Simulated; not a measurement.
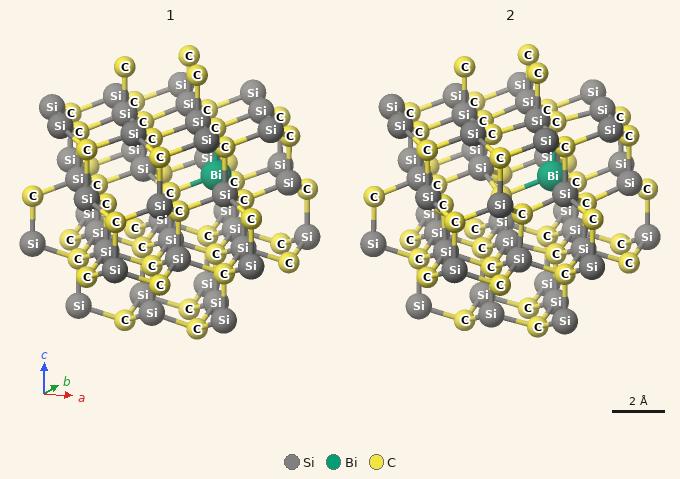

Two geometries of a defect cell of composition Si₄₆BiC₄₈ (cell charge +1), drawn at one scale. One is the start of a relaxation, the other its converged end. Style: ball-and-stick. Shown: the atoms within 5.8 Å of the atom that moves most (axes of the cell of the calculation (origin shifted)), slightly off an axis.

These are results of an electronic-structure code, DFT, PBEsol, PAW, plane waves, not measurements. Set-up: plane-wave cutoff 420 eV; k-point mesh 1 × 1 × 1; mesh shifted by (0.25, 0.25, 0.25); collinear spin; atoms relaxed in a fixed cell; force threshold 0.03 eV/Å; at most 80 steps.

**Which one is relaxed?**

Structure 2 is the relaxed one. A C atom moves most: 0.35 Å along [−3 −1 −1]. Largest moves by element: C 0.35 Å, Bi 0.14 Å, Si 0.13 Å. The cell doesn't change. Near-neighbour distances that change, for instance: Bi–C 1.888 → 2.181 Å, Bi–C 1.858 → 2.139 Å, Bi–C 1.901 → 2.133 Å, C–Si 1.955 → 1.873 Å. Among the angles between lasting bonds that change: Si–C–Si 109.5° → 118.6°, Si–C–Bi 109.8° → 101.0°, C–Si–C 110.3° → 101.8°. Over 6 geometry steps the energy falls by 5.253 eV per cell of the calculation. The largest force component goes from 9.1 to 0.023 eV/Å. The program noted that the starting moments weren't kept. The run took 3.6 min on 7 threads of Arm Neoverse-V2, peak memory 3.2 GiB.

Limits of the set-up: the cell is charged, on a uniform background, and energies carry no finite-size correction.
